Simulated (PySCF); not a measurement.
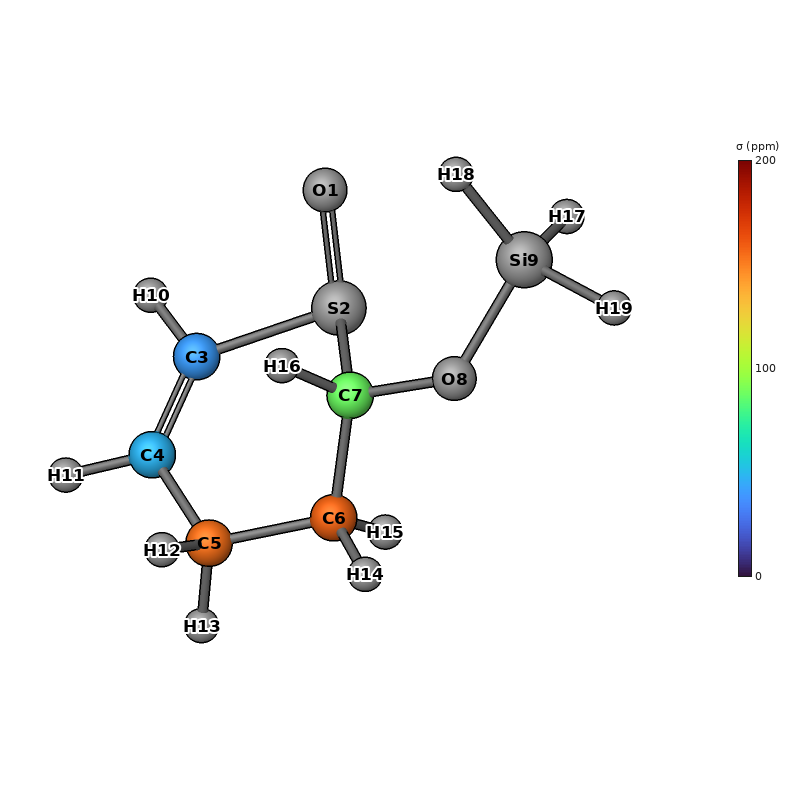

Atoms are coloured by their isotropic NMR shieldings (C only, the others grey). The computed structure is the end point of a GFN2-xTB optimisation. No frequency run is at hand to confirm it as a minimum. Method: GIAO PBE0/pcSseg-1 NMR shielding, non-relativistic, gas phase (PySCF 2.14.0).

Give the isotropic NMR shieldings of the C atoms atom by atom.

| atom | σ (ppm) |
| --- | --- |
| C3 | 41.0 |
| C4 | 48.0 |
| C5 | 153.7 |
| C6 | 156.4 |
| C7 | 87.7 |

The geometry is semi-empirical. Around Si such bond lengths and angles can be off by a tenth of an ångström or more and by several degrees, and values that hang on the shape move with them.

The PBE0/pcSseg-1 NMR shielding run behind this (19 atoms in its input) needed 64 s of wall time on one thread (processor not recorded).
